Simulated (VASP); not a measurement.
BaLi2Ge2B2: molecular dynamics (part 1 of 5)

The run: molecular dynamics of BaLi2Ge2B2 (7 atoms in the cell). Method and program: Kohn-Sham DFT of a periodic cell, PBEsol, VASP PAW PBE potentials, recommended, no spin polarisation (VASP 6.6.1).

The structure was built on a prototype by a generator; it need not be a known phase.

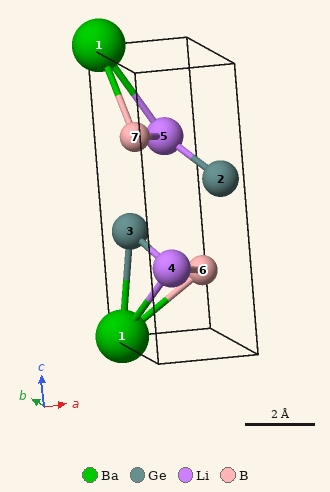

*The input geometry (ball-and-stick view of the cell of the calculation, set on other vectors, seen slightly off an axis; atoms are numbered from 1 in the order of the input).*

**INCAR**
```
SYSTEM = BaLi2Ge2B2
ALGO = Fast
EDIFF = 1E-5
ENCUT = 520
GGA = PS
IBRION = 0
ISIF = 2
ISMEAR = 1
ISYM = 0
LANGEVIN_GAMMA = 10 10 10 10
LASPH = .TRUE.
LCHARG = .FALSE.
LREAL = .FALSE.
LWAVE = .FALSE.
MDALGO = 3
NELM = 60
NELMIN = 4
NSW = 20
POTIM = 1.5
PREC = Accurate
RANDOM_SEED = 672272 0 0
SIGMA = 0.15
TEBEG = 1200.0
TEEND = 1200.0
```

**KPOINTS**
```
k-points
0
G
  4 4 2
  0 0 0
```

**POSCAR**
```
BaLi2Ge2B2
1.0
    4.3341800000      0.0801100000     -0.0169270000
   -2.0977130000      3.7098200000     -0.1232110000
   -0.0782650000     -2.7874790000      8.2960340000
Ba Ge Li B
1 2 2 2
Direct
    0.9305490000      0.9293100000      0.0095990000
    0.8798340000      0.6772450000      0.5808930000
    0.0778660000      0.2525840000      0.3896760000
    0.5703870000      0.9572280000      0.2925430000
    0.4377120000      0.1184760000      0.6973590000
    0.7641460000      0.5050690000      0.2520690000
    0.2760140000      0.5266160000      0.7244220000
```

Hardware: 1 thread of Intel Xeon @ 2.90GHz (Ice Lake), 128 GiB of memory available, shared host.

Launch command:
```bash
cat potpaw_PBE.64/Ba_sv/POTCAR potpaw_PBE.64/Ge_d/POTCAR potpaw_PBE.64/Li_sv/POTCAR potpaw_PBE.64/B/POTCAR > POTCAR
mpirun -np 1 vasp_std > vasp.out
```

**OSZICAR**
```
N       E                     dE             d eps       ncg     rms          rms(c)
DAV:   1     0.452339333828E+03    0.45234E+03   -0.23832E+04  1422   0.298E+03
DAV:   2     0.521794036260E+02   -0.40016E+03   -0.38866E+03  1232   0.759E+02
DAV:   3    -0.167788870594E+02   -0.68958E+02   -0.67711E+02  1456   0.189E+02
DAV:   4    -0.256539725734E+02   -0.88751E+01   -0.88184E+01  2054   0.565E+01
DAV:   5    -0.261543180709E+02   -0.50035E+00   -0.49902E+00  1782   0.132E+01    0.598E+00
RMM:   6    -0.251086722946E+02    0.10456E+01   -0.26534E+00  1469   0.795E+00    0.336E+00
RMM:   7    -0.250593422955E+02    0.49330E-01   -0.10689E+00  1782   0.398E+00    0.174E+00
RMM:   8    -0.250572019342E+02    0.21404E-02   -0.27282E-01  2021   0.220E+00    0.735E-01
RMM:   9    -0.250600261819E+02   -0.28242E-02   -0.10001E-01  2050   0.125E+00    0.219E-01
RMM:  10    -0.250638512371E+02   -0.38251E-02   -0.46485E-02  2107   0.804E-01    0.116E-01
RMM:  11    -0.250662650802E+02   -0.24138E-02   -0.26127E-02  1968   0.639E-01    0.438E-02
RMM:  12    -0.250681270303E+02   -0.18620E-02   -0.19260E-02  2080   0.509E-01    0.292E-02
RMM:  13    -0.250693590674E+02   -0.12320E-02   -0.12835E-02  1907   0.430E-01    0.250E-02
RMM:  14    -0.250702996750E+02   -0.94061E-03   -0.98510E-03  1838   0.375E-01    0.216E-02
RMM:  15    -0.250709572366E+02   -0.65756E-03   -0.69270E-03  1807   0.329E-01    0.119E-02
RMM:  16    -0.250715045874E+02   -0.54735E-03   -0.57000E-03  1770   0.293E-01    0.112E-02
RMM:  17    -0.250719478860E+02   -0.44330E-03   -0.46076E-03  1729   0.262E-01    0.261E-02
RMM:  18    -0.250722810468E+02   -0.33316E-03   -0.35445E-03  1607   0.234E-01    0.297E-02
RMM:  19    -0.250725610067E+02   -0.27996E-03   -0.29384E-03  1647   0.211E-01    0.394E-02
RMM:  20    -0.250727715517E+02   -0.21054E-03   -0.22919E-03  1591   0.191E-01    0.427E-02
RMM:  21    -0.250729494537E+02   -0.17790E-03   -0.19184E-03  1600   0.174E-01    0.477E-02
RMM:  22    -0.250730998792E+02   -0.15043E-03   -0.15727E-03  1503   0.158E-01    0.582E-02
RMM:  23    -0.250732159157E+02   -0.11604E-03   -0.12884E-03  1460   0.144E-01    0.612E-02
RMM:  24    -0.250733167532E+02   -0.10084E-03   -0.10717E-03  1454   0.132E-01    0.661E-02
RMM:  25    -0.250733912563E+02   -0.74503E-04   -0.88843E-04  1404   0.120E-01    0.647E-02
RMM:  26    -0.250734592245E+02   -0.67968E-04   -0.75991E-04  1341   0.112E-01    0.681E-02
RMM:  27    -0.250735155668E+02   -0.56342E-04   -0.62679E-04  1286   0.103E-01    0.734E-02
RMM:  28    -0.250735581952E+02   -0.42628E-04   -0.51497E-04  1214   0.930E-02    0.740E-02
RMM:  29    -0.250735971994E+02   -0.39004E-04   -0.43615E-04  1184   0.870E-02    0.767E-02
RMM:  30    -0.250736290495E+02   -0.31850E-04   -0.36186E-04  1165   0.808E-02    0.792E-02
RMM:  31    -0.250736560698E+02   -0.27020E-04   -0.30779E-04  1102   0.751E-02    0.814E-02
RMM:  32    -0.250736781693E+02   -0.22100E-04   -0.25928E-04  1082   0.705E-02    0.833E-02
RMM:  33    -0.250736981244E+02   -0.19955E-04   -0.23004E-04  1067   0.668E-02    0.854E-02
RMM:  34    -0.250737145101E+02   -0.16386E-04   -0.19904E-04  1026   0.634E-02    0.869E-02
RMM:  35    -0.250737276535E+02   -0.13143E-04   -0.17390E-04  1017   0.609E-02    0.883E-02
RMM:  36    -0.250737410453E+02   -0.13392E-04   -0.16063E-04   967   0.564E-02    0.895E-02
RMM:  37    -0.250737508919E+02   -0.98466E-05   -0.12646E-04   961   0.544E-02    0.905E-02
RMM:  38    -0.250737593932E+02   -0.85013E-05   -0.10951E-04   931   0.514E-02    0.913E-02
RMM:  39    -0.250737664519E+02   -0.70586E-05   -0.94291E-05   928   0.501E-02
      1 T=  1193. E= -.23994664E+02 F= -.25073766E+02 E0= -.25071988E+02  EK= 0.10791E+01 SP= 0.00E+00 SK= 0.00E+00
       N       E                     dE             d eps       ncg     rms          rms(c)
DAV:   1    -0.251000143070E+02   -0.26255E-01   -0.46006E+00  1200   0.133E+01    0.211E-01
RMM:   2    -0.251077604551E+02   -0.77461E-02   -0.90270E-02  1537   0.219E+00    0.972E-02
RMM:   3    -0.251091379640E+02   -0.13775E-02   -0.17126E-02  1841   0.913E-01    0.530E-02
RMM:   4    -0.251097493972E+02   -0.61143E-03   -0.67072E-03  2084   0.467E-01    0.486E-02
RMM:   5    -0.251100658392E+02   -0.31644E-03   -0.32674E-03  1959   0.271E-01    0.371E-02
RMM:   6    -0.251102315722E+02   -0.16573E-03   -0.18308E-03  1619   0.192E-01    0.115E-02
RMM:   7    -0.251103652097E+02   -0.13364E-03   -0.14077E-03  1456   0.164E-01    0.753E-03
RMM:   8    -0.251104585124E+02   -0.93303E-04   -0.99105E-04  1396   0.138E-01    0.687E-03
RMM:   9    -0.251105376581E+02   -0.79146E-04   -0.84125E-04  1362   0.122E-01    0.472E-03
RMM:  10    -0.251105939035E+02   -0.56245E-04   -0.61467E-04  1357   0.109E-01    0.231E-03
RMM:  11    -0.251106434399E+02   -0.49536E-04   -0.52545E-04  1306   0.962E-02    0.359E-03
RMM:  12    -0.251106801421E+02   -0.36702E-04   -0.40179E-04  1285   0.858E-02    0.365E-03
RMM:  13    -0.251107112826E+02   -0.31141E-04   -0.33768E-04  1184   0.778E-02    0.574E-03
RMM:  14    -0.251107356651E+02   -0.24382E-04   -0.27163E-04  1185   0.711E-02    0.617E-03
RMM:  15    -0.251107557164E+02   -0.20051E-04   -0.22309E-04  1084   0.653E-02    0.751E-03
RMM:  16    -0.251107721471E+02   -0.16431E-04   -0.18831E-04  1018   0.607E-02    0.781E-03
RMM:  17    -0.251107857589E+02   -0.13612E-04   -0.15836E-04   999   0.575E-02    0.820E-03
RMM:  18    -0.251107966551E+02   -0.10896E-04   -0.12867E-04   921   0.540E-02    0.882E-03
RMM:  19    -0.251108060100E+02   -0.93549E-05   -0.11452E-04   976   0.521E-02    0.899E-03
RMM:  20    -0.251108129321E+02   -0.69221E-05   -0.87164E-05   860   0.494E-02
      2 T=  1273. E= -.23959308E+02 F= -.25110813E+02 E0= -.25109175E+02  EK= 0.11515E+01 SP= 0.00E+00 SK= 0.00E+00
       N       E                     dE             d eps       ncg     rms          rms(c)
DAV:   1    -0.252194555362E+02   -0.10865E+00   -0.12205E+00  1200   0.752E+00    0.170E-01
RMM:   2    -0.252266123385E+02   -0.71568E-02   -0.74633E-02  1674   0.181E+00    0.870E-02
RMM:   3    -0.252278342945E+02   -0.12220E-02   -0.11937E-02  1989   0.680E-01    0.455E-02
RMM:   4    -0.252283091026E+02   -0.47481E-03   -0.46560E-03  2106   0.325E-01    0.370E-02
RMM:   5    -0.252285118704E+02   -0.20277E-03   -0.20280E-03  1915   0.197E-01    0.265E-02
RMM:   6    -0.252285977769E+02   -0.85907E-04   -0.96765E-04  1721   0.138E-01    0.161E-02
RMM:   7    -0.252286704510E+02   -0.72674E-04   -0.75971E-04  1553   0.122E-01    0.110E-02
RMM:   8    -0.252287183207E+02   -0.47870E-04   -0.54349E-04  1434   0.994E-02    0.366E-03
RMM:   9    -0.252287612453E+02   -0.42925E-04   -0.46777E-04  1391   0.879E-02    0.297E-03
RMM:  10    -0.252287921000E+02   -0.30855E-04   -0.33800E-04  1295   0.781E-02    0.264E-03
RMM:  11    -0.252288194267E+02   -0.27327E-04   -0.29978E-04  1267   0.708E-02    0.358E-03
RMM:  12    -0.252288398928E+02   -0.20466E-04   -0.23227E-04  1230   0.646E-02    0.357E-03
RMM:  13    -0.252288578358E+02   -0.17943E-04   -0.20241E-04  1182   0.606E-02    0.335E-03
RMM:  14    -0.252288715667E+02   -0.13731E-04   -0.16000E-04  1094   0.567E-02    0.366E-03
RMM:  15    -0.252288835433E+02   -0.11977E-04   -0.14028E-04  1043   0.531E-02    0.401E-03
RMM:  16    -0.252288929942E+02   -0.94509E-05   -0.11490E-04   994   0.507E-02    0.411E-03
RMM:  17    -0.252289013329E+02   -0.83387E-05   -0.10282E-04   977   0.493E-02    0.437E-03
RMM:  18    -0.252289081029E+02   -0.67700E-05   -0.86190E-05   921   0.472E-02
      3 T=  1402. E= -.23960319E+02 F= -.25228908E+02 E0= -.25227488E+02  EK= 0.12686E+01 SP= 0.00E+00 SK= 0.00E+00
       N       E                     dE             d eps       ncg     rms          rms(c)
DAV:   1    -0.254098547524E+02   -0.18095E+00   -0.92849E-01  1200   0.778E+00    0.125E-01
RMM:   2    -0.254179462141E+02   -0.80915E-02   -0.81471E-02  1792   0.181E+00    0.477E-02
RMM:   3    -0.254192192333E+02   -0.12730E-02   -0.11916E-02  1980   0.679E-01    0.329E-02
RMM:   4    -0.254196026078E+02   -0.38337E-03   -0.38196E-03  2071   0.318E-01    0.331E-02
RMM:   5    -0.254197845954E+02   -0.18199E-03   -0.18625E-03  1922   0.197E-01    0.229E-02
RMM:   6    -0.254198671547E+02   -0.82559E-04   -0.90559E-04  1784   0.138E-01    0.102E-02
RMM:   7    -0.254199306924E+02   -0.63538E-04   -0.68203E-04  1631   0.111E-01    0.266E-03
RMM:   8    -0.254199758800E+02   -0.45188E-04   -0.48198E-04  1524   0.963E-02    0.234E-03
RMM:   9    -0.254200150558E+02   -0.39176E-04   -0.41630E-04  1451   0.837E-02    0.255E-03
RMM:  10    -0.254200426164E+02   -0.27561E-04   -0.29975E-04  1351   0.761E-02    0.228E-03
RMM:  11    -0.254200674828E+02   -0.24866E-04   -0.27053E-04  1308   0.690E-02    0.256E-03
RMM:  12    -0.254200860405E+02   -0.18558E-04   -0.20713E-04  1239   0.633E-02    0.244E-03
RMM:  13    -0.254201027808E+02   -0.16740E-04   -0.18498E-04  1218   0.601E-02    0.475E-03
RMM:  14    -0.254201144892E+02   -0.11708E-04   -0.14267E-04  1177   0.574E-02    0.238E-03
RMM:  15    -0.254201250862E+02   -0.10597E-04   -0.12384E-04  1144   0.521E-02    0.108E-03
RMM:  16    -0.254201330096E+02   -0.79234E-05   -0.94182E-05  1042   0.494E-02
      4 T=  1664. E= -.23914247E+02 F= -.25420133E+02 E0= -.25419117E+02  EK= 0.15059E+01 SP= 0.00E+00 SK= 0.00E+00
       N       E                     dE             d eps       ncg     rms          rms(c)
DAV:   1    -0.256430199131E+02   -0.22289E+00   -0.42246E-01  1320   0.683E+00    0.109E-01
RMM:   2    -0.256505194373E+02   -0.74995E-02   -0.75011E-02  1847   0.178E+00    0.428E-02
RMM:   3    -0.256514897345E+02   -0.97030E-03   -0.90394E-03  1990   0.624E-01    0.302E-02
RMM:   4    -0.256517493909E+02   -0.25966E-03   -0.26057E-03  2063   0.296E-01    0.234E-02
RMM:   5    -0.256518645486E+02   -0.11516E-03   -0.11828E-03  2016   0.185E-01    0.120E-02
RMM:   6    -0.256519271866E+02   -0.62638E-04   -0.62749E-04  1878   0.132E-01    0.494E-03
RMM:   7    -0.256519703024E+02   -0.43116E-04   -0.43721E-04  1757   0.108E-01    0.222E-03
RMM:   8    -0.256520015881E+02   -0.31286E-04   -0.32423E-04  1652   0.934E-02    0.148E-03
RMM:   9    -0.256520265986E+02   -0.25011E-04   -0.26255E-04  1554   0.826E-02    0.114E-03
RMM:  10    -0.256520453454E+02   -0.18747E-04   -0.19946E-04  1467   0.736E-02    0.752E-04
RMM:  11    -0.256520608159E+02   -0.15471E-04   -0.16908E-04  1400   0.675E-02    0.303E-04
RMM:  12    -0.256520722234E+02   -0.11407E-04   -0.12952E-04  1350   0.620E-02    0.617E-04
RMM:  13    -0.256520818600E+02   -0.96366E-05   -0.10736E-04  1255   0.568E-02    0.892E-04
RMM:  14    -0.256520892145E+02   -0.73545E-05   -0.86282E-05  1235   0.535E-02
      5 T=  1968. E= -.23871411E+02 F= -.25652089E+02 E0= -.25651419E+02  EK= 0.17807E+01 SP= 0.00E+00 SK= 0.00E+00
       N       E                     dE             d eps       ncg     rms          rms(c)
DAV:   1    -0.258810080642E+02   -0.22893E+00   -0.73463E-01  1216   0.812E+00    0.149E-01
RMM:   2    -0.258924761313E+02   -0.11468E-01   -0.11448E-01  1795   0.214E+00    0.439E-02
RMM:   3    -0.258940828539E+02   -0.16067E-02   -0.14627E-02  1994   0.764E-01    0.328E-02
RMM:   4    -0.258945159507E+02   -0.43310E-03   -0.42576E-03  2124   0.357E-01    0.339E-02
RMM:   5    -0.258947054556E+02   -0.18950E-03   -0.18838E-03  2024   0.219E-01    0.204E-02
RMM:   6    -0.258947943765E+02   -0.88921E-04   -0.89408E-04  1898   0.153E-01    0.539E-03
RMM:   7    -0.258948518359E+02   -0.57459E-04   -0.59032E-04  1766   0.121E-01    0.228E-03
RMM:   8    -0.258948927261E+02   -0.40890E-04   -0.42398E-04  1696   0.104E-01    0.219E-03
RMM:   9    -0.258949265939E+02   -0.33868E-04   -0.35275E-04  1626   0.916E-02    0.185E-03
RMM:  10    -0.258949509577E+02   -0.24364E-04   -0.25894E-04  1533   0.819E-02    0.557E-04
RMM:  11    -0.258949721197E+02   -0.21162E-04   -0.22532E-04  1483   0.739E-02    0.583E-04
RMM:  12    -0.258949875824E+02   -0.15463E-04   -0.16864E-04  1376   0.678E-02    0.391E-04
RMM:  13    -0.258950004952E+02   -0.12913E-04   -0.14310E-04  1360   0.626E-02    0.390E-04
RMM:  14    -0.258950122010E+02   -0.11706E-04   -0.13056E-04  1271   0.587E-02    0.535E-04
RMM:  15    -0.258950207010E+02   -0.85000E-05   -0.98447E-05  1259   0.549E-02
      6 T=  2257. E= -.23853070E+02 F= -.25895021E+02 E0= -.25894281E+02  EK= 0.20420E+01 SP= 0.00E+00 SK= 0.00E+00
       N       E                     dE             d eps       ncg     rms          rms(c)
DAV:   1    -0.261105625594E+02   -0.21555E+00   -0.95997E-01  1248   0.881E+00    0.158E-01
RMM:   2    -0.261256227530E+02   -0.15060E-01   -0.15024E-01  1848   0.244E+00    0.464E-02
RMM:   3    -0.261275616241E+02   -0.19389E-02   -0.17905E-02  1986   0.821E-01    0.355E-02
RMM:   4    -0.261281297568E+02   -0.56813E-03   -0.55601E-03  2106   0.389E-01    0.340E-02
RMM:   5    -0.261283738688E+02   -0.24411E-03   -0.24559E-03  2001   0.237E-01    0.176E-02
RMM:   6    -0.261284943116E+02   -0.12044E-03   -0.12260E-03  1901   0.169E-01    0.411E-03
RMM:   7    -0.261285788991E+02   -0.84588E-04   -0.88313E-04  1765   0.138E-01    0.252E-03
RMM:   8    -0.261286396442E+02   -0.60745E-04   -0.63711E-04  1699   0.119E-01    0.254E-03
RMM:   9    -0.261286902882E+02   -0.50644E-04   -0.53013E-04  1586   0.105E-01    0.253E-03
RMM:  10    -0.261287282965E+02   -0.38008E-04   -0.40374E-04  1555   0.945E-02    0.321E-03
RMM:  11    -0.261287598789E+02   -0.31582E-04   -0.33628E-04  1495   0.855E-02    0.176E-03
RMM:  12    -0.261287846372E+02   -0.24758E-04   -0.26641E-04  1428   0.775E-02    0.159E-03
RMM:  13    -0.261288050978E+02   -0.20461E-04   -0.22129E-04  1366   0.705E-02    0.151E-03
RMM:  14    -0.261288211502E+02   -0.16052E-04   -0.17736E-04  1296   0.653E-02    0.187E-03
RMM:  15    -0.261288343700E+02   -0.13220E-04   -0.14781E-04  1240   0.605E-02    0.165E-03
RMM:  16    -0.261288449386E+02   -0.10569E-04   -0.12058E-04  1211   0.565E-02    0.148E-03
RMM:  17    -0.261288535327E+02   -0.85941E-05   -0.10019E-04  1174   0.536E-02    0.136E-03
RMM:  18    -0.261288605647E+02   -0.70320E-05   -0.84546E-05  1124   0.511E-02
      7 T=  2639. E= -.23740771E+02 F= -.26128861E+02 E0= -.26128114E+02  EK= 0.23881E+01 SP= 0.00E+00 SK= 0.00E+00
       N       E                     dE             d eps       ncg     rms          rms(c)
DAV:   1    -0.263286246435E+02   -0.19977E+00   -0.93299E-01  1200   0.938E+00    0.184E-01
RMM:   2    -0.263461663472E+02   -0.17542E-01   -0.17431E-01  1836   0.265E+00    0.437E-02
RMM:   3    -0.263484136713E+02   -0.22473E-02   -0.20163E-02  1966   0.868E-01    0.370E-02
RMM:   4    -0.263490549451E+02   -0.64127E-03   -0.60375E-03  2088   0.397E-01    0.405E-02
RMM:   5    -0.263493217282E+02   -0.26678E-03   -0.25667E-03  1988   0.230E-01    0.269E-02
RMM:   6    -0.263494390445E+02   -0.11732E-03   -0.11484E-03  1865   0.156E-01    0.845E-03
RMM:   7    -0.263495135283E+02   -0.74484E-04   -0.76655E-04  1729   0.120E-01    0.311E-03
RMM:   8    -0.263495653654E+02   -0.51837E-04   -0.54580E-04  1645   0.101E-01    0.186E-03
RMM:   9    -0.263496076529E+02   -0.42288E-04   -0.44689E-04  1546   0.897E-02    0.147E-03
RMM:  10    -0.263496394161E+02   -0.31763E-04   -0.33887E-04  1452   0.798E-02    0.657E-04
RMM:  11    -0.263496660449E+02   -0.26629E-04   -0.28643E-04  1435   0.729E-02    0.500E-04
RMM:  12    -0.263496863651E+02   -0.20320E-04   -0.22204E-04  1314   0.659E-02    0.436E-04
RMM:  13    -0.263497031564E+02   -0.16791E-04   -0.18638E-04  1301   0.610E-02    0.622E-04
RMM:  14    -0.263497163272E+02   -0.13171E-04   -0.14840E-04  1198   0.567E-02    0.126E-03
RMM:  15    -0.263497268833E+02   -0.10556E-04   -0.12196E-04  1153   0.534E-02    0.118E-03
RMM:  16    -0.263497356645E+02   -0.87812E-05   -0.10350E-04  1122   0.505E-02    0.121E-03
RMM:  17    -0.263497426261E+02   -0.69616E-05   -0.84480E-05  1062   0.481E-02
      8 T=  2923. E= -.23704960E+02 F= -.26349743E+02 E0= -.26349061E+02  EK= 0.26448E+01 SP= 0.00E+00 SK= 0.00E+00
       N       E                     dE             d eps       ncg     rms          rms(c)
DAV:   1    -0.264911383634E+02   -0.14140E+00   -0.40215E+00  1200   0.146E+01    0.222E-01
RMM:   2    -0.265180308086E+02   -0.26892E-01   -0.26783E-01  1828   0.340E+00    0.714E-02
```

Run time: the PBEsol dynamics run behind this (7 atoms in its input) took 59 min of wall time on one MPI rank of Intel Xeon Platinum 8375C (Ice Lake). The machine was shared, so the time is rough.
